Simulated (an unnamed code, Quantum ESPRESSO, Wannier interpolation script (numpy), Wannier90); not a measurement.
# 2H MnSe2 monolayer: anisotropy of the anomalous Hall effect, part 2 of 2

The moments of 2H MnSe2 monolayer are set along different axes. Does the Hall vector follow them, and does its size change?

unnamed code; PBE, plane waves, spinors with spin–orbit coupling; Wannier interpolation.

So far. Step 5 (Topological invariants): The lowest 47 bands and the next ones touch, or come too close for this mesh to tell, so no index of the whole zone is read. Step 6 (The Wannier set): The run wrote the overlaps, projections and energies for the next step.

## Step 7: Interpolation on dense meshes

Level of this step: Wannier interpolation of PBE plane-wave DFT on spinors with spin-orbit coupling, norm-conserving fully relativistic potentials; rigid bands, intrinsic parts; majority spin along the axis (Wannier interpolation script (numpy)).

The Berry curvature peaks sharply where spin–orbit coupling splits states near the Fermi energy, so the sum is repeated on finer meshes, and a temperature smooths the occupation step.

A script picks the subspace from the projections, lowers the spread by a short descent, and takes spin and orbital operators from the orthonormalised projections. Pairs of states closer than 0.02 eV are damped in the spin and orbital sums (the key broadening serves the optics alone). Meshes are rounded to multiples of the Wannier mesh, and the results are averaged over the point group, which imposes its zeros and equalities. The tops of the windows are set anew from the energies on the Wannier mesh. The cell holds 16.4 Å along the normal, vacuum included. Logs give S/cm of that cell; tables and results give the sheet's conductance, and components with a current or field along the normal have no meaning. The axis is that of the majority spin, which the programs print as a positive magnetization.

The input, berry.in:

```
seed = w
model = projections
fermi_energy = 1.15405
temperature = 100
threads = 4
electrons = 19
moments = -0.000 -0.000 2.360  0.000 -0.000 -0.095  -0.000 0.000 -0.095
meshes = 55 55 1  120 120 1  180 180 1
reduce_mesh = true
outer_window = -13.89 11.99
frozen_window = -13.89 4.15
subspace_iterations = 15
spread_steps = 150
start = atomic
broadening = 0.05
plane = -0.5 -0.5 -0.0  1 0 0  0 1 0
plane_points = 61
node_window = 0.2
node_mesh = 14
tight_binding_limit = true
bands_file = bands.tsv
path = 0 0 0  0.5 0 0  0.33333333 0.33333333 0  0 0 0
check_window = 1.5
```

The run is started by

```console
$ python berry.py berry.in
```

Numbers of over 12 decimals in the logs are rounded to 6 here.

The program printed:

```text
Wannier interpolation of Berry-phase quantities

 bands 76, functions 28, k-points 25 (5 5 1), neighbours 8
 states in the outer window: 44 to 47; frozen: 26 to 26
 subspace: Omega_I = 31.6637 A^2 after 15 iterations; least singular value of the projections 3.06e-01; spread descent 150 steps; share on the trial orbitals 0.9816
 total spread 38.7202 A^2
   n      centre (A)                     spread (A^2)
   1    0.0001    0.0061    8.1752     3.7812
   2    0.0002    0.0211    8.1751     4.2243
   3    0.0002    0.0027    8.1754     0.6703
   4   -0.0001    0.0076    8.1751     1.0026
   5   -0.0001   -0.0051    8.1750     0.6568
   6    0.0000   -0.0095    8.1750     0.8033
[...]
sums are averaged over 12 operations of the point group (6 with time reversal)
 Fermi level of the model for 19 electrons at 100 K: 1.1435 eV (-11 meV from the typed one)

 bands on the path within 1.5 eV of the Fermi level: miss against the run's own, r.m.s. 15.7 meV, largest 63 meV (522 levels)
 model ready after 4 s

 anomalous Hall conductivity at the Fermi level (S/cm)
   mesh            T = 0: yz          zx          xy    |  T: yz          zx          xy       seconds   points summed
   55   55    1          0.0         0.0       -39.1  |         0.0         0.0       -33.9       1.0      3025
  120  120    1          0.0         0.0       -32.9  |         0.0         0.0       -42.0       0.9      2725
  180  180    1          0.0         0.0       -32.9  |         0.0         0.0       -34.2       1.8      5875
 mesh 55 55 1: spin Hall z:xy x:yz y:zx       0.4       2.0       0.9; orbital     332.6    -128.8      31.4; Nernst   0.000   0.000   0.034
 mesh 120 120 1: spin Hall z:xy x:yz y:zx       0.5       1.9       0.8; orbital     331.5    -128.6      31.5; Nernst   0.000   0.000   0.100
 mesh 180 180 1: spin Hall z:xy x:yz y:zx       0.4       1.8       0.9; orbital     331.5    -128.3      31.5; Nernst   0.000   0.000   0.040
 without the off-diagonal position elements, mesh 120 120 1, at T:         0.0         0.0       -41.2
 largest part removed by the averaging on the shifted mesh 55 55 1 (noise of model and mesh): ahc 0, shc 37, ohc 16

 at the Fermi level, T = 100 K: states below 19.000, density of states 2.713 /eV a cell
 anomalous Nernst conductivity yz zx xy (A/(m K)):     0.000     0.000     0.040
 plasma energies xx yy zz (eV):    2.267    2.267    0.000
 spin moment of the model (muB):    0.000    0.000    2.261
 orbital moment about the atoms (muB):   0.0000   0.0000   0.0843
 spin Hall conductivity ((hbar/e) S/cm); rows current, columns field
   x         0.0        0.0        0.0
             0.0        0.0        1.8
             0.0       -0.9        0.0
   y         0.0        0.0       -1.8
             0.0        0.0        0.0
             0.9        0.0        0.0
   z         0.0        0.4        0.0
            -0.4        0.0        0.0
             0.0        0.0        0.0
 orbital (atom-centred) Hall conductivity ((hbar/e) S/cm); rows current, columns field
   x         0.0        0.0        0.0
             0.0        0.0     -128.3
             0.0      -31.5        0.0
   y         0.0        0.0      128.3
             0.0        0.0        0.0
            31.5        0.0        0.0
   z         0.0      331.5        0.0
          -331.5        0.0        0.0
             0.0        0.0        0.0
[...]
curvature map on 61 x 61 points: largest |Omega| x y z (A^2)       26.8       31.3     6117.3

 touching points of neighbouring bands within 0.2 eV: 0 found (0 s; the search isn't exhaustive)
    k (fractional)              lower band  E-EF (eV)  Chern number

 done after 10 s
```

Elapsed: 9.9 s, on 4 threads of Arm Neoverse V2, shared host; peak memory 0.14 GiB; 24 s of CPU time.

The model follows the run's bands within 1.5 eV of the Fermi energy to 16 meV r.m.s. and 63 meV at worst, inside the 50 and 400 meV that were set as limits.

On the meshes from coarse to fine the Hall conductance at 100 K reads -0.143, -0.177 and -0.144 e²/h. The last step changes it by about 23 %, so the sum is not converged.

On the meshes from coarse to fine the spin Hall component z:xy at 100 K reads 0.002, 0.002 and 0.002 (hbar/e) e²/h. The value is small.

T = 100 K, mesh [180, 180, 1]. The anomalous Hall conductivity, xy by shift of the Fermi energy, zero at the neutral filling:

```
shift of the Fermi energy (eV)  anomalous Hall conductivity, xy (e²/h)
                          -1.4                                   0.371
                          -1.2                                   0.149
                          -1.0                                   0.019
                          -0.8                                   0.023
                          -0.6                                 -0.0380
                          -0.4                                   0.012
                          -0.2                                  -0.052
                           0.0                                  -0.144
                           0.2                                  -0.366
                           0.4                                  -0.277
                           0.6                                  -0.343
                           0.8                                  -0.485
                           1.0                                  -0.696
                           1.2                                  -0.868
                           1.4                                   -1.13
```

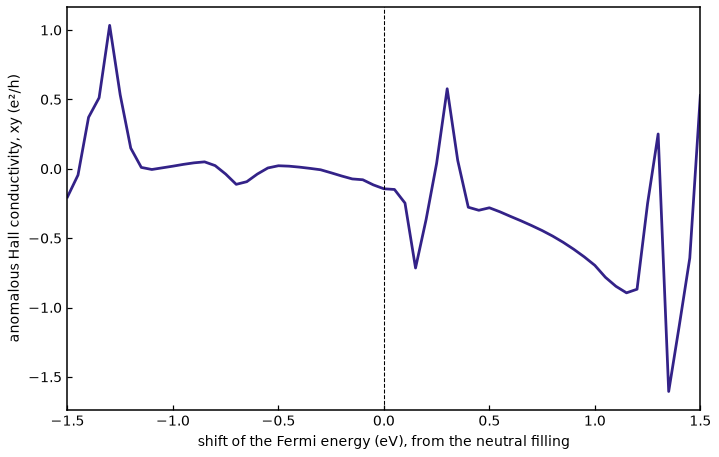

Anomalous Hall conductivity, xy, plotted against shift of the Fermi energy.

T = 100 K, mesh [180, 180, 1]. Spin Hall conductivity, z:xy against shift of the Fermi energy, zero at the neutral filling:

```
shift of the Fermi energy (eV)  spin Hall conductivity, z:xy ((hbar/e) e²/h)
                          -1.4                                         0.265
                          -1.2                                         0.176
                          -1.0                                         0.005
                          -0.8                                        -0.003
                          -0.6                                        0.0190
                          -0.4                                         0.003
                          -0.2                                         0.007
                           0.0                                       0.00200
                           0.2                                         -0.21
                           0.4                                         0.021
                           0.6                                         0.181
                           0.8                                         0.249
                           1.0                                          0.35
                           1.2                                         0.422
                           1.4                                         0.300
```

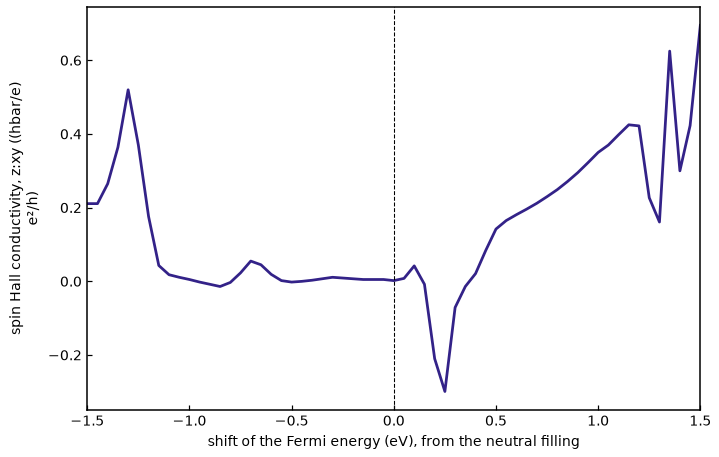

Spin Hall conductivity, z:xy, plotted against shift of the Fermi energy.

## Step 8: The state with spin–orbit coupling, the unnamed code

The moments are set along another axis, and the chain is run anew.

Starting order: parallel moments, majority spin along (1.00, 0.00, 0.00).

The input, input.yaml:

```yaml
crystal:
  lattice:
    - [3.3527789366, 0.0, 0.0]
    - [-1.6763894683, 2.9035917324, 0.0]
    - [0.0, 0.0, 16.35]
  atoms:
    - { symbol: Mn, position: [0.0, 0.0, 0.5], spin: 4.0, spin_axis: [1.0, 0.0, 0.0] }
    - { symbol: Se, position: [0.3333333333, 0.6666666667, 0.5928336473] }
    - { symbol: Se, position: [0.3333333333, 0.6666666667, 0.4071663527] }
kpoints:
  mp_grid: { grid: [7, 7, 1] }
  band_path:
    path:
      - [0.0, 0.0, 0.0]
      - [0.5, 0.0, 0.0]
      - [0.3333333333, 0.3333333333, 0.0]
      - [0.0, 0.0, 0.0]
    npoints: 15
scf:
  occupations: { method: fermi_dirac, width: 0.05 }
  n_extra_bands: 11
  max_iter: 120
  lower_state_search: "off"
hamiltonian:
  xc: pbe
  pseudopotentials: { kind: nc_fr }
magnetization:
  noncollinear: true
  spin_orbit: true
basis:
  ecutwfc: 1040.0
output:
  write_bands: true
  eigenvalues: true
checkpoint:
  write: ck
```

The run is started by

```console
$ dft run input.yaml --threads 4 --pin off --max-ram 10240MiB --backend cpu --events-out ev --progress --plain --runs-dir out
```

The program printed:

```text
[...]
Crystal: 3 atoms, lattice volume = 159.169 Å³
Basis set: ecut = 1040 eV, 12139 PW (Γ)
Bands: 58, of which v1, the nominal top of the filled ones, is band 47 counted from 1 (46 counted from 0)
Symmetry: 2 space group operations + 2 with time reversal
[...]
k-points: 16 of 49 (time reversal used)
[...]
k-point 0: bands = [... 43 lower, -0.0648, -0.0600, 1.6489, 2.6044, 2.6049, 2.7239, 2.7244, 3.1909, ... 7 higher]
  k-point 1: bands = [... 43 lower, -0.1862, -0.1624, 1.4559, 1.5207, 1.7577, 2.1225, 2.5347, 2.8149, ... 7 higher]
  k-point 2: bands = [... 43 lower, -0.4282, -0.3939, 0.3716, 1.0983, 1.1686, 1.6179, 2.6886, 2.7171, ... 7 higher]
  k-point 15: bands = [... 43 lower, -0.7860, -0.3193, -0.0653, 0.4083, 1.1555, 1.7543, 2.5000, 2.5634, ... 7 higher]
[key lines of the parts left out:]
SCF converged after 17 iterations
Magnetization: |M| = 2.2680 μB,  M = (+2.2680, -0.0000, +0.0000) μB
Free energy (F): -9561.161244 eV
Fermi energy:    1.156098 eV
```

It took 92 s on 4 threads; peak memory 2.5 GiB; 6.1 min of CPU time.

Numbers from this step:

| Property | Result |
| --- | --- |
| Fermi energy | 1.156 eV |
| magnetization | 2.268 μB |

The run ends ferromagnetic, in the typed pattern.

## Step 9: Overlaps and projections

The Wannier step is made anew for this run.

Trial orbitals: Mn 4s, Mn 3d, Se 4s and Se 4p (28 spinor functions). The windows are counted from the Fermi energy of the run before: outer to 10.9 eV above it, frozen to 3.0 eV.

input.yaml, the sections that differ from step 8:

```yaml
kpoints:
  mp_grid: { grid: [7, 7, 1] }
checkpoint:
  read: ck
  post_process_only: true
output:
  wannier:
    kmesh: [5, 5, 1]
    projections:
      - { species: Mn, l: s, shell: 4 }
      - { species: Mn, l: d, shell: 3 }
      - { species: Se, l: s, shell: 4 }
      - { species: Se, l: p, shell: 4 }
    seedname: w
    disentanglement:
      window: [-13.88, 12.01]
      frozen_window: [-13.88, 4.16]
      conv_tol: 1.0e-07
      mix: 1.0
    minimise: true
    stability_check: false
    conv_tol: 1.0e-05
    max_iter: 1500
    write_tb: true
    ahc: { kmesh: [15, 15, 1], sigma_tolerance_s_per_cm: 25.0 }
# crystal, scf, hamiltonian, magnetization, basis: as in step 8
```

The program printed:

```text
Warning: basis.ecutwfc = 1040 eV is below the records' recommended 1306.14654 eV, and the density's cutoff is lower with it unless basis.ecutrho_ratio is high enough to keep the records' density cutoff: compare with a run at a higher cutoff
scf.n_extra_bands = 11 over 47 filled bands (N_el = 47.0): the run solves 58 bands
Engine: dft, aarch64-unknown-linux-gnu
Pseudopotentials: kind: nc_fr
[...]
[key lines of the parts left out:]
Magnetization: |M| = 2.2680 μB,  M = (+2.2680, -0.0000, -0.0000) μB
Free energy (F): -9561.161244 eV
Fermi energy:    1.156098 eV
```

Elapsed: 82 s, on 4 threads; peak memory 2 GiB.

The run ended with an error.

The program's message: “Error: <dir> MLWF gauge products (tight-binding model / AHC scan) refused: spread minimisation did not converge (1500 line searches; its last line searches changed the spread by 4.2e-4 Å² at most; a f …”

The step ended without the program's own results. The overlaps were written before that, so the next step builds its model from them.

## Step 10: Sums over the zone

The script again builds its own model from the overlaps and sums it.

The input, berry.in:

```
seed = w
model = projections
fermi_energy = 1.15610
temperature = 100
threads = 4
electrons = 19
moments = 2.392 -0.000 -0.000  -0.092 0.000 -0.000  -0.092 0.000 0.000
meshes = 55 55 1  120 120 1  180 180 1
reduce_mesh = true
outer_window = -13.88 11.99
frozen_window = -13.88 4.16
subspace_iterations = 15
spread_steps = 150
start = atomic
broadening = 0.1
plane = -0.5 -0.5 -0.0  1 0 0  0 1 0
plane_points = 61
node_window = 0.2
node_mesh = 14
tight_binding_limit = true
bands_file = bands.tsv
path = 0 0 0  0.5 0 0  0.33333333 0.33333333 0  0 0 0
check_window = 1.5
```

The run is started by

```console
$ python berry.py berry.in
```

The program printed:

```text
Wannier interpolation of Berry-phase quantities

 bands 76, functions 28, k-points 25 (5 5 1), neighbours 8
 states in the outer window: 44 to 47; frozen: 26 to 26
 subspace: Omega_I = 31.6680 A^2 after 15 iterations; least singular value of the projections 3.10e-01; spread descent 150 steps; share on the trial orbitals 0.9816
 total spread 38.5943 A^2
   n      centre (A)                     spread (A^2)
   1    0.0000    0.0100    8.1750     4.0297
   2    0.0000    0.0100    8.1750     4.0297
   3    0.0000    0.0041    8.1750     0.8245
   4    0.0000    0.0041    8.1750     0.8245
   5    0.0000   -0.0074    8.1750     0.7301
   6    0.0000   -0.0074    8.1750     0.7301
[...]
sums are averaged over 4 operations of the point group (2 with time reversal)
 Fermi level of the model for 19 electrons at 100 K: 1.1550 eV (-1 meV from the typed one)

 bands on the path within 1.5 eV of the Fermi level: miss against the run's own, r.m.s. 17.5 meV, largest 67 meV (547 levels)
 model ready after 4 s

 anomalous Hall conductivity at the Fermi level (S/cm)
   mesh            T = 0: yz          zx          xy    |  T: yz          zx          xy       seconds   points summed
   55   55    1          1.5         0.0         0.0  |         1.5         0.0         0.0       1.0      3025
  120  120    1          1.5         0.0         0.0  |         1.6         0.0         0.0       1.3      3925
  180  180    1          1.5         0.0         0.0  |         1.6         0.0         0.0       2.8      8575
 mesh 55 55 1: spin Hall z:xy x:yz y:zx    -232.6      -0.8      -6.4; orbital     331.9    -126.1      45.0; Nernst  -0.001   0.000   0.000
 mesh 120 120 1: spin Hall z:xy x:yz y:zx    -228.3      -0.8      -7.6; orbital     328.8    -125.7      46.6; Nernst   0.000   0.000   0.000
 mesh 180 180 1: spin Hall z:xy x:yz y:zx    -234.7      -0.9      -8.7; orbital     328.4    -125.7      47.9; Nernst   0.000   0.000   0.000
 without the off-diagonal position elements, mesh 120 120 1, at T:         3.1         0.0         0.0
 largest part removed by the averaging on the shifted mesh 55 55 1 (noise of model and mesh): ahc 2, shc 88, ohc 5

 at the Fermi level, T = 100 K: states below 19.000, density of states 2.612 /eV a cell
[...]
plasma energies xx yy zz (eV):    2.184    2.155    0.000
 spin moment of the model (muB):    2.278    0.000    0.000
[...]
spin Hall conductivity ((hbar/e) S/cm); rows current, columns field
   x         0.0        0.0        0.0
             0.0        0.0       -0.9
             0.0       12.7        0.0
   y         0.0        0.0       -1.3
             0.0        0.0        0.0
            -8.7        0.0        0.0
   z         0.0     -234.7        0.0
           156.4        0.0        0.0
             0.0        0.0        0.0
 orbital (atom-centred) Hall conductivity ((hbar/e) S/cm); rows current, columns field
   x         0.0        0.0        0.0
             0.0        0.0     -125.7
             0.0      -45.2        0.0
   y         0.0        0.0      126.6
             0.0        0.0        0.0
            47.9        0.0        0.0
   z         0.0      328.4        0.0
          -333.8        0.0        0.0
             0.0        0.0        0.0
 Berry curvature dipole D_ab:   0.0000   0.0000  -0.0084   0.0000   0.0000   0.0000   0.0000   0.0000   0.0000

[...]
curvature map on 61 x 61 points: largest |Omega| x y z (A^2)        0.6        1.0       19.4

 touching points of neighbouring bands within 0.2 eV: 0 found (0 s; the search isn't exhaustive)
    k (fractional)              lower band  E-EF (eV)  Chern number

 done after 11 s
```

Wall time 12 s (4 threads); peak memory 0.14 GiB.

The model follows the run's bands within 1.5 eV of the Fermi energy to 17 meV r.m.s. and 67 meV at worst, inside the 50 and 400 meV that were set as limits.

The magnetic point group allows no Hall current in the plane, so the Hall and Nernst sums vanish at every filling.

## Step 11: Trends

```
                          run  Hall conductance, xy (e²/h)  miss along the path near the Fermi energy, r.m.s. (eV)  core-minutes
spin along (0.00, 0.00, 1.00)                       -0.144                                                  0.0157             -
spin along (1.00, 0.00, 0.00)                            0                                                  0.0175            12
```

## Step 12: Outcome

| Item | Value |
| --- | --- |
| Hall conductance, xy, spin along (0.00, 0.00, 1.00) | -0.144 e²/h, in doubt |
| Hall conductance, xy, spin along (1.00, 0.00, 0.00) | 0 e²/h |

What this shows: The sheet's Hall conductance is -0.144 e²/h with the spin along the normal and 0 e²/h with it in the plane, where the symmetry of this direction forbids it at every filling. In doubt for spin along (0.00, 0.00, 1.00): the Hall value (not converged in the mesh) and the spin Hall value (on the coarsest mesh the averaging over the point group removed a part that isn't small against it). Some of the Wannier steps also ran the program's own minimisation, which adds to their cost and isn't used in the sums. The free energy is lowest for spin along (1.00, 0.00, 0.00), by 1.6 meV a cell; on these meshes that difference is a rough guide at best. Only the intrinsic part is computed; wherever there are carriers, scattering adds side-jump and skew parts of either sign. The typed magnetic state was kept; it was not shown to be the lowest, and a real sample may order otherwise.

[Logs and program files are shortened in this print: banners, set-up blocks, solver, clock and traceback lines can be left out without a mark of their own.]

[Logs are printed without paths, hosts, clocks, repeated set-up lines and the standing remarks that a program may print on its own settings, such as how far it seeks lower states.]

[Hosts, paths, dates, database ids (printed as entryN), source tags and the programs' standing remarks are cut or masked in the printed files.]

[Where a cell is said to come from a database of computed structures, the database is the Materials Project.]

[Lattice constants of own cells that a recipe calls measured were typed without a cited source.]

[This study's Quantum ESPRESSO runs used version 7.5.]
